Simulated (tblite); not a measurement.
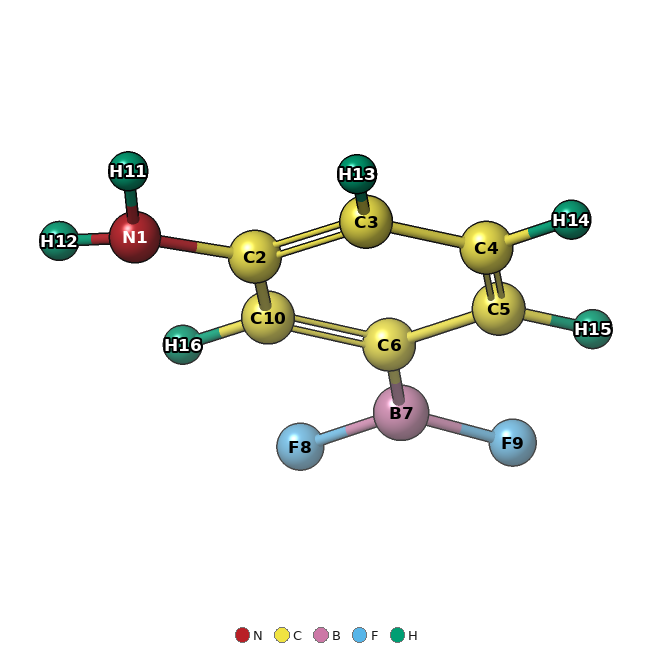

Depth is shown by fading: the farther an atom, the more it takes the colour of the background. The geometry was computed by an optimisation with GFN2-xTB. A GFN2-xTB frequency run at this geometry shows a minimum.

How is the 6-membered ring C2–C3–C4–C5–C6–C10 puckered?

It is planar. The Cremer–Pople amplitude Q is 0.00 Å.

Give the torsion angles round the ring, beginning with the bond from its second to its third atom.

0°, 0°, 0°, 0°, 0°, 0°.

Run time: the GFN2-xTB harmonic vibrations run behind this (16 atoms in its input) took 1.8 s of wall time on one thread of Intel Xeon at 2.5 GHz, with a peak memory of 0.18 GiB. The host was shared with other jobs, which can slow a run.
